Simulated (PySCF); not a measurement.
# CH5Ga (SMILES [CH3][GaH2]): MP2/ccECP-aug-cc-pVDZ (core potential)

What is the vertical ionisation energy of CH5Ga at MP2/ccECP-aug-cc-pVDZ (core potential)? Input form: a Python script.

The results are computed with PySCF 2.14.0.

## Step 1: Starting point

The species is CH5Ga (7 atoms), meant as a singlet with charge 0. As SMILES, `[CH3][GaH2]`. The coordinates come from a PBE0-D4/def2-TZVP relaxation.

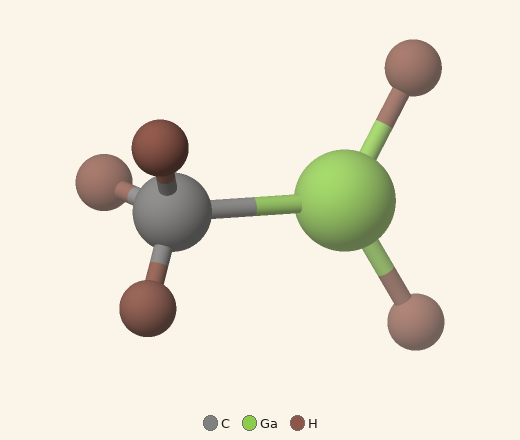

Viewed from a chosen angle; carbon grey, gallium green, hydrogen brown.

## Step 2: The energy at MP2/ccECP-aug-cc-pVDZ (core potential)

Input file run.py:

```python
from pyscf import gto, scf, mp

mol = gto.M(
    atom='''
C     -0.632400    -0.456000    -0.459400
Ga     0.757000     0.507000     0.544700
H     -1.177800     0.260300    -1.083600
H     -0.216500    -1.221000    -1.115900
H     -1.362100    -0.913700     0.211700
H      0.374300     1.328300     1.832400
H      2.257500     0.495000     0.070100
''',
    spin=0,
    verbose=3,
    basis='ccecp-aug-cc-pvdz',
    charge=0,
    max_memory=1860,
    ecp='ccecp',
)

mf = scf.RHF(mol)
mf.conv_tol = 1e-10
mf.kernel()
if not mf.converged:
    mf = mf.newton().run(mf.mo_coeff, mf.mo_occ)

pt = mp.MP2(mf).run()
e_final = pt.e_tot
print('E(%s) = %.9f' % ('MP2', e_final))
```

Launch:

```
OMP_NUM_THREADS=1 python run.py
```

Standard output:

```text
converged SCF energy = -10.4097297658602
E(RMP2) = -10.6375904314714  E_corr = -0.227860665611209
E(SCS-RMP2) = -10.6488240051854  E_corr = -0.239094239325255
E(MP2) = -10.637590431
```

Run time: 3.6 s. Hardware: 1 thread of Arm Neoverse V1, shared host; peak memory 0.19 GiB.

## Step 3: The doublet cation at the same level

Input file calc.py:

```python
from pyscf import gto, mp

molecule = gto.Mole()
molecule.atom = '''
C     -0.632400    -0.456000    -0.459400
Ga     0.757000     0.507000     0.544700
H     -1.177800     0.260300    -1.083600
H     -0.216500    -1.221000    -1.115900
H     -1.362100    -0.913700     0.211700
H      0.374300     1.328300     1.832400
H      2.257500     0.495000     0.070100
'''
molecule.spin = 1
molecule.verbose = 4
molecule.ecp = 'ccecp'
molecule.basis = 'ccecp-aug-cc-pvdz'
molecule.charge = 1
molecule.max_memory = 1860
molecule.build()

calc0 = molecule.UHF()
calc0.conv_tol = 1e-10
calc0.kernel()
if not calc0.converged:
    calc0 = calc0.newton().run(calc0.mo_coeff, calc0.mo_occ)

pt = mp.MP2(calc0).run()
energy = pt.e_tot
print('Final energy', energy)
```

Launch:

```
OMP_NUM_THREADS=1 python calc.py
```

Standard output:

```text
PySCF version 2.14.0

[INPUT] num. atoms = 7
[INPUT] num. electrons = 11
[INPUT] charge = 1
[INPUT] spin (= nelec alpha-beta = 2S) = 1
[INPUT] symmetry False subgroup None
[INPUT] Mole.unit = angstrom
[INPUT] Symbol           X                Y                Z      unit          X                Y                Z       unit  Magmom
[INPUT]  1 C     -0.632400000000  -0.456000000000  -0.459400000000 AA   -1.195062801175  -0.861715112802  -0.868140181625 Bohr   0.0
[INPUT]  2 Ga     0.757000000000   0.507000000000   0.544700000000 AA    1.430522676296   0.958091145154   1.029333820051 Bohr   0.0
[INPUT]  3 H     -1.177800000000   0.260300000000  -1.083600000000 AA   -2.225719429513   0.491895710224  -2.047707228579 Bohr   0.0
[INPUT]  4 H     -0.216500000000  -1.221000000000  -1.115900000000 AA   -0.409125705968  -2.307355598094  -2.108745382402 Bohr   0.0
[INPUT]  5 H     -1.362100000000  -0.913700000000   0.211700000000 AA   -2.573995954270  -1.726642760015   0.400055020570 Bohr   0.0
[INPUT]  6 H      0.374300000000   1.328300000000   1.832400000000 AA    0.707324488425   2.510123211260   3.462734150653 Bohr   0.0
[INPUT]  7 H      2.257500000000   0.495000000000   0.070100000000 AA    4.266056726206   0.935414431660   0.132469801332 Bohr   0.0

[... 92 lines left out ...]
converged SCF energy = -10.0602562054959  <S^2> = 0.76856798  2S+1 = 2.0184826
[... 1 line left out ...]
******** <class 'pyscf.mp.ump2.UMP2'> ********
nocc = (np.int64(6), np.int64(5)), nmo = (89, 89)
E(UMP2) = -10.2524105486499  E_corr = -0.192154343153943
E(SCS-UMP2) = -10.2647625717522  E_corr = -0.204506366256309
E_corr(same-spin) = -0.030090975609718
E_corr(oppo-spin) = -0.162063367544225
Final energy -10.252410548649857
```

It took 5.1 s on 1 thread of Arm Neoverse V1, shared host; peak memory 0.2 GiB.

## Step 4: What came out

At MP2/ccECP-aug-cc-pVDZ (core potential):

| quantity | value |
| --- | --- |
| singlet CH5Ga: total energy | -10.63759 Eh |
| singlet CH5Ga: dipole moment (Hartree–Fock density) | 0.65 D |
| singlet CH5Ga: HOMO energy (Hartree–Fock orbitals) | -10.91 eV |
| singlet CH5Ga: LUMO energy (Hartree–Fock orbitals) | 0.79 eV |
| singlet CH5Ga: HOMO–LUMO gap (Hartree–Fock orbitals) | 11.70 eV |
| singlet CH5Ga: correlation energy | -227.9 mEh |
| doublet cation: total energy | -10.25241 Eh |
| doublet cation: HOMO energy (Hartree–Fock orbitals) (highest over α and β) | -16.80 eV |
| doublet cation: LUMO energy (Hartree–Fock orbitals) (lowest over α and β) | -8.27 eV |
| doublet cation: correlation energy | -192.2 mEh |
| doublet cation: ⟨S²⟩ of the reference determinant | 0.769 |
| vertical ionisation energy (to the doublet cation) | 10.481 eV |

**Reading.** Removing an electron at fixed nuclei costs 10.48 eV (242 kcal/mol). Mulliken charges (singlet CH5Ga) of the mean-field density run from -1.15 on H4 to +3.53 on C1; in a basis this large or diffuse they mean little. Mulliken charges (doublet cation) of the mean-field density run from -0.88 on H4 to +3.22 on C1; in a basis this large or diffuse they mean little.
